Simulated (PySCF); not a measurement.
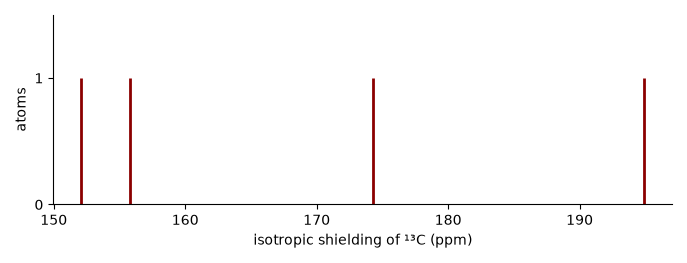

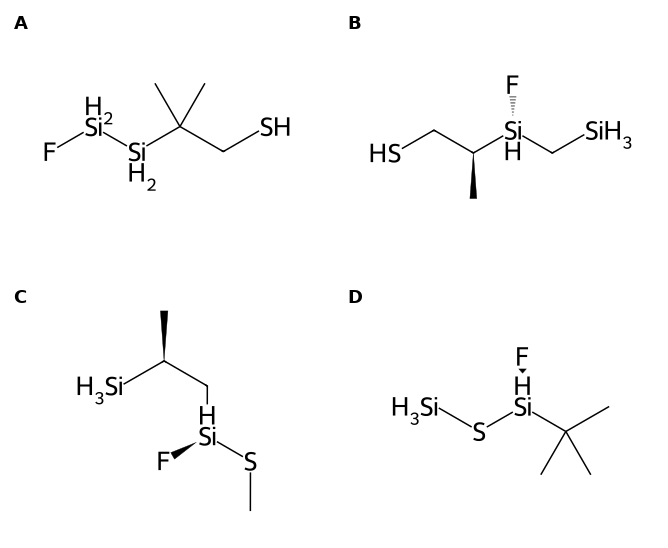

The sticks are computed shieldings of one of the molecules, for one fixed geometry (GFN2-xTB) with near-equal lines merged to their mean. Low shielding means a high chemical shift. Method: GIAO PBE0/pcSseg-1 NMR shielding, non-relativistic, gas phase (PySCF 2.14.0).

> Which molecule gives this pattern?

B, `C[C@@H](CS)[Si@H](F)C[SiH3]`. Its 4 C atoms give lines at 152.1, 155.8, 174.3, 194.9 ppm.

The geometry is semi-empirical. Around Si such bond lengths and angles can be off by a tenth of an ångström or more and by several degrees, and values that hang on the shape move with them.

Cost: 4 timed runs behind this (PBE0/pcSseg-1 NMR shielding; inputs of 21 atoms) needed 2 to 2.7 min of wall time each, on one thread of Intel Xeon at 2.5 GHz. The hosts were shared with other jobs.
